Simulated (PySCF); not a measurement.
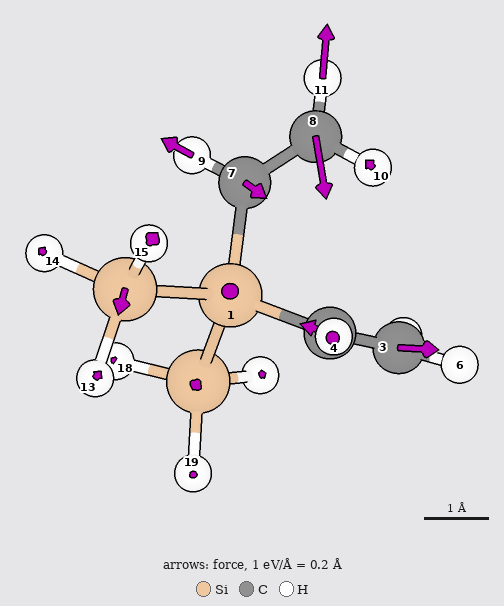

Starting geometry of C4H12Si3 with the computed forces as purple arrows. A ball-and-stick model, seen at a tilt.

The start comes from GFN2-xTB. Its atoms were then displaced at random by about 0.03 Å.

Theory: PBE0-D3(BJ)/def2-SVP geometry optimisation, gas phase (PySCF). 

What follows when this structure is relaxed?

Answer. It isn't relaxed: the largest force vector, on a C atom, is 5.52 eV/Å. The final displacements have little in common with the starting forces (cosine between the two patterns 0.02). The largest move after the best rigid fit is that of an H atom, 1.50 Å. By element the largest moves are H 1.50 Å, C 0.57 Å, Si 0.22 Å. Near-neighbour distances that change, for instance: C–H 0.996 → 1.095 Å, Si–Si 2.254 → 2.350 Å, H–Si 1.418 → 1.497 Å, C–H 1.025 → 1.098 Å. Among the angles between lasting bonds that change: H–Si–H 100.8° → 108.4°, Si–Si–Si 115.4° → 107.9°, C–Si–Si 104.3° → 109.4°. Among other motions, groups turn about C–Si by about 50°. Over 21 geometry steps the energy falls by 19.3 kcal/mol. The run took 12 min on 1 thread of AMD EPYC, on a shared host.
